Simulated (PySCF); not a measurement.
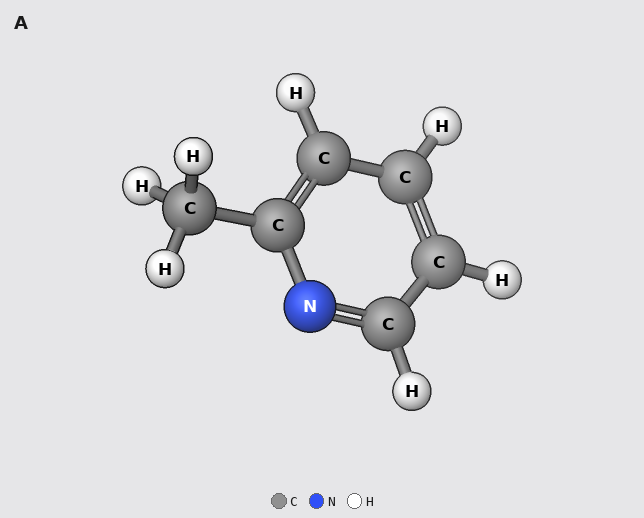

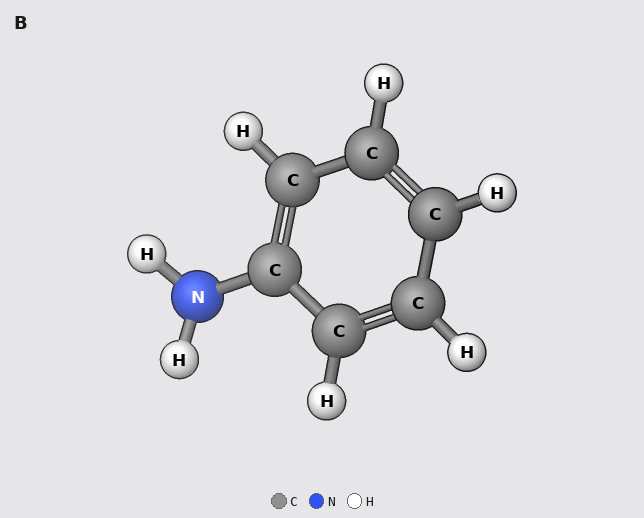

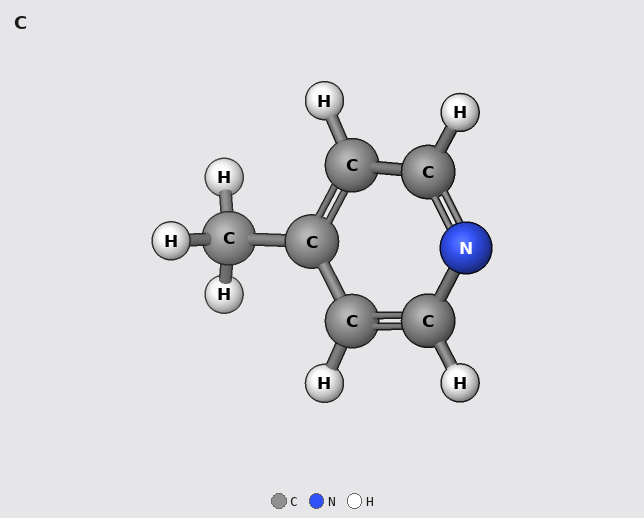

3 stationary structures of one formula. Geometries: PBE0-D3(BJ)/def2-SVP. Electronic energies: PBE0-D3(BJ)/def2-SVP (PySCF 2.14.0), without zero-point energy. No frequency run is at hand to confirm each as a minimum.

Are they conformers, stereoisomers or constitutional isomers?

Answer. They are constitutional isomers of C6H7N: A `Cc1ccccn1`, B `Nc1ccccc1`, C `Cc1ccncc1`.

Which is lowest in energy, and by how much?

Answer. B is lowest; A lies 17.1 kJ/mol above it, C lies 21.4 kJ/mol above it.

Time and hardware: 3 timed runs behind this (PBE0-D3(BJ)/def2-SVP geometry optimisation; inputs of 14 atoms) took 20 to 35 s of wall time each, on one thread (processor not recorded).
